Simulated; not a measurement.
## 1T-PtS2 5 layers, AA: gap against applied field, fitted and tested on a withheld row

System: 1T-PtS2 5 layers, AA, 10 S and 5 Pt in the cell. Cell as run: a = 3.574, b = 3.574, c = 39.234 Å, angles 90.0, 90.0, 120.0°, 15 atoms. From the study “5-layer 1T-PtS2 (AA) in a perpendicular field”.

Method: plane-wave DFT, PBE-D3(BJ), built-in PAW; response to a field along the normal, atoms held. The program's warnings: xc potential rough in thin density. Semilocal functionals give gaps that are too small, and excitons are not included. Spin-orbit coupling is left out, which matters for the bands of elements this heavy.

The smaller of the gaps on the path and on the k-mesh, counted as 0 under 0.03 eV.

Results; the value marked ? is withheld:

```csv
applied field (V/Å),gap (eV)
-0.2,0.2815
-0.1,0.2928
0,0.2967
0.1,0.2928
0.2,0.2815
0.35,?
```

Fit the rows given and predict the gap at applied field = 0.35 V/Å.

**Law.** A field shifts band edges to first order where they sit on different layers and to second order through mixing, so the gap is fitted as a parabola in the field. In symbols, E_g = c0 + c1 F + c2 F², with gap in eV.

**Fit.** Least squares on 5 rows gives c0 = 0.296631, c1 = 0 and c2 = -0.378571.

| applied field (V/Å) | computed | fit | computed − fit |
| --- | --- | --- | --- |
| -0.2 | 0.2815 | 0.28149 | 0.00001 |
| -0.1 | 0.2928 | 0.29285 | -0.00005 |
| 0 | 0.2967 | 0.29663 | 0.00007 |
| 0.1 | 0.2928 | 0.29285 | -0.00005 |
| 0.2 | 0.2815 | 0.28149 | 0.00001 |

The linear term is 0 eV per V/Å and the quadratic one -0.379 eV per (V/Å)².

**Prediction.** At applied field = 0.35 V/Å the law predicts 0.25026 eV. The computed value is 0.2538 eV, 0.00354 above the prediction (1.4 % of it). The row lies beyond the fitted rows, so this is an extrapolation. The miss is 83 times the rms residual of the fit, 0.00004.

So the prediction fails: the law follows the fitted rows but not this one.

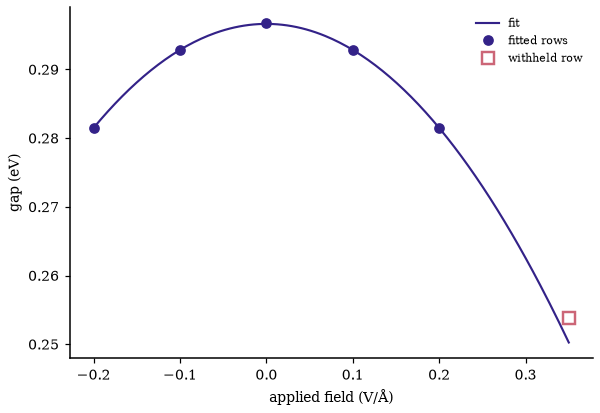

The rows, the fitted law and the withheld row.

Measured cost of this study's runs, whether or not they are used above (PBE-D3(BJ), PtS2, 15 atoms, k-mesh 18×18×1, cutoff 420 eV), all on 4 threads of Intel Xeon Platinum 8175M at 2.50GHz (Skylake/Cascade Lake), shared host:

| run | runs | wall time |
| --- | --- | --- |
| SCF, bands and DOS | 2 | 2.3 to 2.4 min each |
| SCF and bands | 4 | 90 to 92 s each |

[Logs are printed without paths, hosts, clocks, repeated set-up lines and the standing remarks that a program may print on its own settings, such as how far it seeks lower states.]

[Hosts, paths, dates, database ids (printed as entryN), source tags and the programs' standing remarks are cut or masked in the printed files.]

[Maps of the electrostatic potential energy from the program leave out the sawtooth potential of an applied field or a dipole correction, so their vacuum need not be flat; planar profiles and work functions include it.]
